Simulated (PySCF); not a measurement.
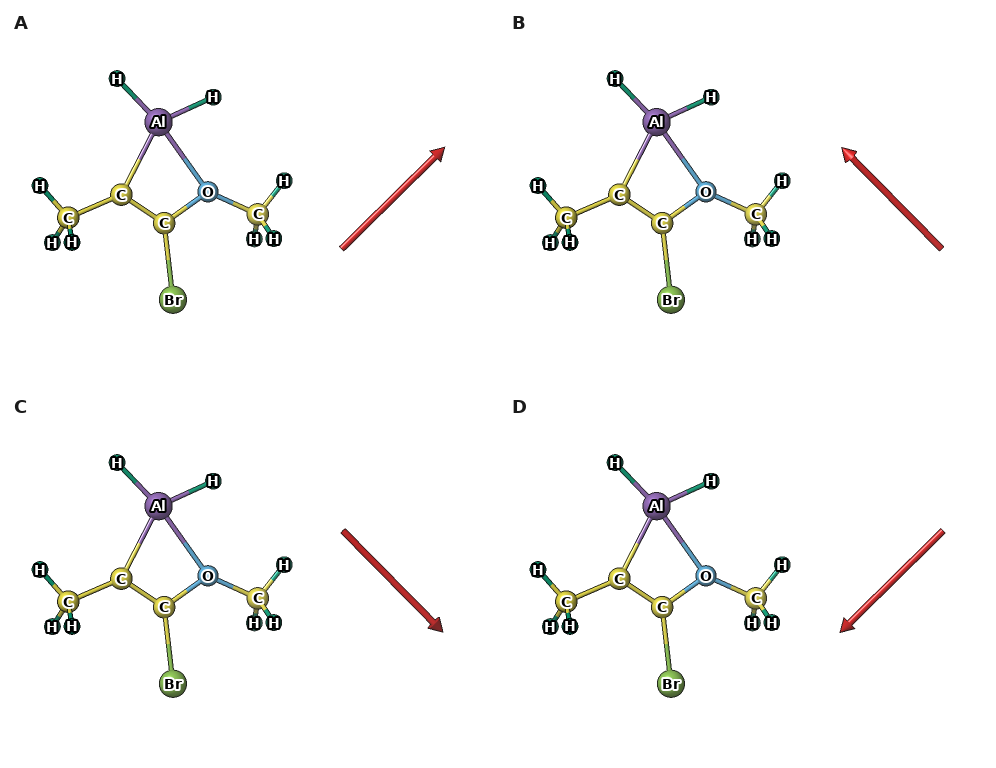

The same molecule four times, each with an arrow. The computed structure is the end point of a GFN2-xTB optimisation. No frequency run is at hand to confirm it as a minimum. Properties computed with PBE0/pcSseg-1, gas phase (PySCF 2.14.0).

> Which arrow points along the dipole moment, from the negative to the positive end?

C. The dipole moment is 2.57 D.

The geometry is semi-empirical. Around Al, Br such bond lengths and angles can be off by a tenth of an ångström or more and by several degrees, and values that hang on the shape move with them.

Cost: the PBE0/pcSseg-1 NMR shielding run behind this (15 atoms in its input) took 32 s (wall time) on one thread of Arm Neoverse V1, with a peak memory of 0.99 GiB. The host was shared with other jobs, which can slow a run.
